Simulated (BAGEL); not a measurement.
**CH5OSi (SMILES OC[SiH2]) at UHF/3-21G (density fitting with qzvpp-jkfit)**

What is the energy change on altering one bond length of CH5OSi at UHF/3-21G (density fitting with qzvpp-jkfit)? 

Program for the calculation: BAGEL 1.2.2.

## Step 1: The structure to begin with

CH5OSi: 8 atoms, total charge 0, spin state doublet. As SMILES, `OC[SiH2]`. The shape is that of a GFN2-xTB optimisation. This is one conformer, not always the lowest.

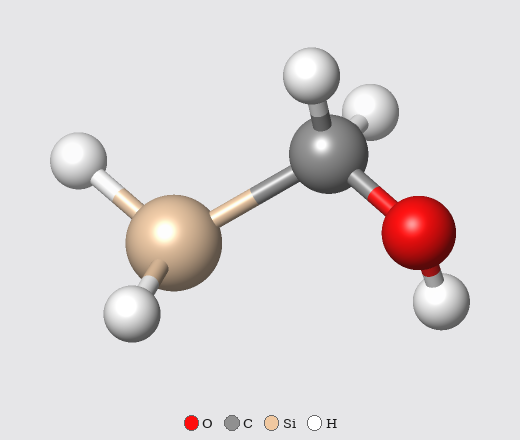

Viewed from a chosen angle; oxygen red, carbon grey, silicon light orange, hydrogen white.

## Step 2: The energy at UHF/3-21G (density fitting with qzvpp-jkfit)

Contents of calc.json:

```json
{ "bagel" : [

{
  "title" : "molecule",
  "basis" : "3-21g",
  "df_basis" : "qzvpp-jkfit",
  "angstrom" : true,
  "geometry" : [
    { "atom" : "O", "xyz" : [      -0.742090,       1.000740,      -1.036980 ] },
    { "atom" : "C", "xyz" : [      -0.292450,       0.570250,       0.241160 ] },
    { "atom" : "Si", "xyz" : [       0.559470,      -1.137540,       0.146770 ] },
    { "atom" : "H", "xyz" : [      -1.420000,       0.391110,      -1.345720 ] },
    { "atom" : "H", "xyz" : [      -1.117020,       0.597870,       0.965140 ] },
    { "atom" : "H", "xyz" : [       0.428560,       1.331100,       0.553770 ] },
    { "atom" : "H", "xyz" : [       1.086880,      -1.551530,       1.440480 ] },
    { "atom" : "H", "xyz" : [       1.496660,      -1.202000,      -0.964620 ] }
  ]
},

{ "title" : "uhf", "nopen" : 1 },

{ "title" : "print", "file" : "orbitals.molden", "orbitals" : true }

]}
```

The run is started by

```console
BAGEL_NUM_THREADS=1 BAGEL calc.json > calc.out
```

Standard output:

```text
* using 1 threads per process

  ===============================================================
  ===============================================================

  *** Geometry ***

  { "atom" : "O", "xyz" : [     -1.402347,      1.891125,     -1.959608 ] },
  { "atom" : "C", "xyz" : [     -0.552650,      1.077616,      0.455726 ] },
  { "atom" : "Si", "xyz" : [      1.057245,     -2.149639,      0.277355 ] },
  { "atom" : "H", "xyz" : [     -2.683411,      0.739091,     -2.543042 ] },
  { "atom" : "H", "xyz" : [     -2.110862,      1.129811,      1.823850 ] },
  { "atom" : "H", "xyz" : [      0.809861,      2.515414,      1.046474 ] },
  { "atom" : "H", "xyz" : [      2.053906,     -2.931967,      2.722113 ] },
  { "atom" : "H", "xyz" : [      2.828278,     -2.271451,     -1.822868 ] },

  Number of auxiliary basis functions:      370

  Since a DF basis is specified, we compute 2- and 3-index integrals:
    o Being stored without compression. Storage requirement is 0.005 GB

  Number of basis functions:       41
  Number of electrons      :       33

    * METHOD: MOLECULE                             0.09

  *** Open-shell HF ***

  === Nuclear Repulsion ===
   103.6298021887

      * DIIS with orbital gradients will be used.

  === UHF iteration (3-21g) ===
      0       -402.23671490          0.04973834           0.03
      1       -402.30951466          0.02541187           0.03
      2       -402.32396150          0.01497920           0.03
      3       -402.32999460          0.00119207           0.02
      4       -402.33023240          0.00035915           0.03
      5       -402.33026639          0.00012681           0.03
      6       -402.33028984          0.00003285           0.03
      7       -402.33029458          0.00001597           0.03
      8       -402.33029642          0.00000603           0.03
      9       -402.33029662          0.00000272           0.03
     10       -402.33029667          0.00000094           0.03
     11       -402.33029667          0.00000035           0.03
     12       -402.33029667          0.00000018           0.03
     13       -402.33029667          0.00000012           0.03
     14       -402.33029668          0.00000007           0.03
     15       -402.33029668          0.00000004           0.03
     16       -402.33029668          0.00000002           0.03
     17       -402.33029668          0.00000001           0.03
    * SCF iteration converged.

    * S^2 (UHF) is 0.7549

    * Permanent dipole moment:
           (    0.301644,     0.529184,    -0.410939) a.u.

    * METHOD: UHF                                  0.55

    * METHOD: PRINT                                0.00

  ===============================================================
```

Run time: 0.76 s. Hardware: 1 thread of Arm Neoverse V1, shared host; peak memory 0.081 GiB.

## Step 3: The distorted shape at the same level

Contents of hf.json:

```json
{ "bagel" : [

{
  "title" : "molecule",
  "basis" : "3-21g",
  "df_basis" : "qzvpp-jkfit",
  "angstrom" : true,
  "geometry" : [
    { "atom" : "O", "xyz" : [      -1.374985,       1.497531,      -2.589440 ] },
    { "atom" : "C", "xyz" : [      -0.925345,       1.067041,      -1.311300 ] },
    { "atom" : "Si", "xyz" : [      -0.073425,      -0.640749,      -1.405690 ] },
    { "atom" : "H", "xyz" : [      -2.052895,       0.887901,      -2.898180 ] },
    { "atom" : "H", "xyz" : [      -1.749915,       1.094661,      -0.587320 ] },
    { "atom" : "H", "xyz" : [      -0.204335,       1.827891,      -0.998690 ] },
    { "atom" : "H", "xyz" : [       1.086880,      -1.551530,       1.440480 ] },
    { "atom" : "H", "xyz" : [       0.863765,      -0.705209,      -2.517080 ] }
  ]
},

{ "title" : "uhf", "nopen" : 1 },

{ "title" : "print", "file" : "orbitals.molden", "orbitals" : true }

]}
```

The run is started by

```console
BAGEL_NUM_THREADS=1 BAGEL hf.json > hf.out
```

Standard output:

```text
* using 1 threads per process

  ===============================================================
  ===============================================================

  *** Geometry ***

  { "atom" : "O", "xyz" : [     -2.598345,      2.829923,     -4.893332 ] },
  { "atom" : "C", "xyz" : [     -1.748649,      2.016415,     -2.477998 ] },
  { "atom" : "Si", "xyz" : [     -0.138753,     -1.210840,     -2.656369 ] },
  { "atom" : "H", "xyz" : [     -3.879409,      1.677890,     -5.476766 ] },
  { "atom" : "H", "xyz" : [     -3.306860,      2.068609,     -1.109874 ] },
  { "atom" : "H", "xyz" : [     -0.386137,      3.454213,     -1.887251 ] },
  { "atom" : "H", "xyz" : [      2.053906,     -2.931967,      2.722113 ] },
  { "atom" : "H", "xyz" : [      1.632279,     -1.332652,     -4.756592 ] },

  Number of auxiliary basis functions:      370

  Since a DF basis is specified, we compute 2- and 3-index integrals:
    o Being stored without compression. Storage requirement is 0.005 GB

  Number of basis functions:       41
  Number of electrons      :       33

    * METHOD: MOLECULE                             0.10

  *** Open-shell HF ***

  === Nuclear Repulsion ===
    99.9373748328

      * DIIS with orbital gradients will be used.

  === UHF iteration (3-21g) ===
      0       -402.02269257          0.05076862           0.03
      1       -402.14766937          0.02681845           0.03
      2       -402.19201531          0.01614829           0.03
      3       -402.21076503          0.00392483           0.03
      4       -402.22425994          0.00164709           0.03
      5       -402.22725158          0.00065038           0.03
      6       -402.22797333          0.00041104           0.03
      7       -402.22858129          0.00028922           0.03
      8       -402.22920526          0.00015929           0.03
      9       -402.22940822          0.00006034           0.03
     10       -402.22942417          0.00002426           0.03
     11       -402.22942597          0.00001019           0.03
     12       -402.22942615          0.00000313           0.03
     13       -402.22942616          0.00000152           0.03
     14       -402.22942618          0.00000072           0.03
     15       -402.22942618          0.00000036           0.03
     16       -402.22942618          0.00000014           0.03
     17       -402.22942618          0.00000008           0.03
     18       -402.22942618          0.00000004           0.03
     19       -402.22942618          0.00000002           0.03
     20       -402.22942618          0.00000001           0.03
     21       -402.22942618          0.00000001           0.03
    * SCF iteration converged.

    * S^2 (UHF) is 1.3042

    * Permanent dipole moment:
           (    0.263510,     0.226723,    -0.229604) a.u.

    * METHOD: UHF                                  0.77

    * METHOD: PRINT                                0.01

  ===============================================================
```

Wall time 1 s (1 thread of Arm Neoverse V1, shared host); peak memory 0.081 GiB.

## Step 4: Results

At UHF/3-21G (density fitting with qzvpp-jkfit):

```
                                                          quantity          value
                                         first shape: total energy  -402.33030 Eh
                                        first shape: dipole moment         1.87 D
                                                 first shape: ⟨S²⟩          0.755
                                     distorted shape: total energy  -402.22943 Eh
                                    distorted shape: dipole moment         1.06 D
                                             distorted shape: ⟨S²⟩          1.304
energy change with the Si3–H7 bond stretched from 1.457 to 3.206 Å       2.745 eV
```

In words: With the Si3–H7 bond stretched from 1.457 to 3.206 Å the energy rises by 2.74 eV (265 kJ/mol). The first shape isn't relaxed at this level, so the change isn't measured from a minimum. ⟨S²⟩ (distorted shape) is 1.30 where a pure doublet has 0.75: the reference is spin-contaminated.
